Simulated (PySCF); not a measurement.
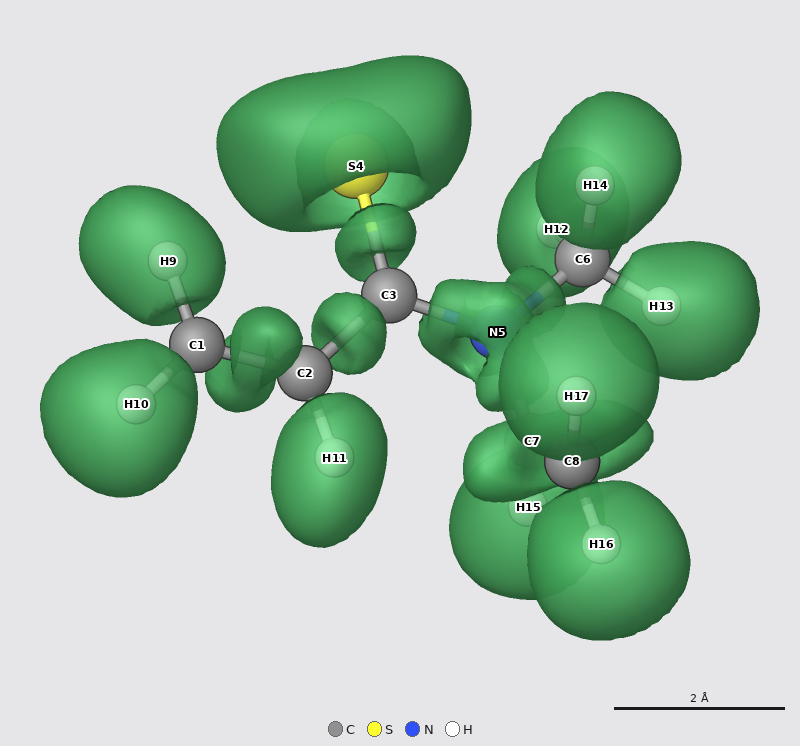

The picture shows: C6H9NS. Isosurface of the electron localisation function at 0.75 (green), seen at a tilt. Core shells and regions of very low density are left out.

Geometry: GFN2-xTB.

Method: PySCF 2.14.0, PBE0/pcSseg-1, SCF density, in a chloroform solvent model, non-relativistic.

| atom | x (Å) | y (Å) | z (Å) |
| --- | --- | --- | --- |
| C | 2.9356 | 0.1741 | -0.4337 |
| C | 1.6115 | 0.1837 | -0.5342 |
| C | 0.7364 | -0.5651 | 0.3569 |
| S | 1.3319 | -1.5635 | 1.5344 |
| N | -0.5936 | -0.4332 | 0.1918 |
| C | -1.4985 | -1.1870 | 1.0292 |
| C | -1.1857 | 0.4212 | -0.7732 |
| C | -1.5362 | 1.6649 | -0.5060 |
| H | 3.4245 | -0.4000 | 0.3359 |
| H | 3.5608 | 0.7313 | -1.1089 |
| H | 1.1192 | 0.7637 | -1.3048 |
| H | -1.2508 | -2.2500 | 0.9804 |
| H | -2.5189 | -1.0267 | 0.6888 |
| H | -1.4032 | -0.8718 | 2.0712 |
| H | -1.3685 | -0.0328 | -1.7430 |
| H | -2.0111 | 2.2858 | -1.2446 |
| H | -1.3532 | 2.1053 | 0.4597 |

Q: Where are the electrons localised?

A: The surface consists of three regions between bonded C–C atoms (shared pairs), one region between bonded C–S atoms (shared pairs), nine regions around hydrogen nuclei, one region on N in which the atom's valence shell and bonds are merged and one ring or bowl of non-bonding electrons around S.

Values along some short contacts:
C–C (1.32 Å): the ELF peaks at about 0.95 between the atoms; a short, multiple covalent bond. C–N (1.35 Å): the ELF peaks at about 0.90 between the atoms: localised, covalent bonding.

Run time: the PBE0/pcSseg-1 NMR shielding run behind this (17 atoms in its input) took 29 s (wall time) on one thread of Arm Neoverse V2, with a peak memory of 1 GiB. The host was shared, so the time is rough.
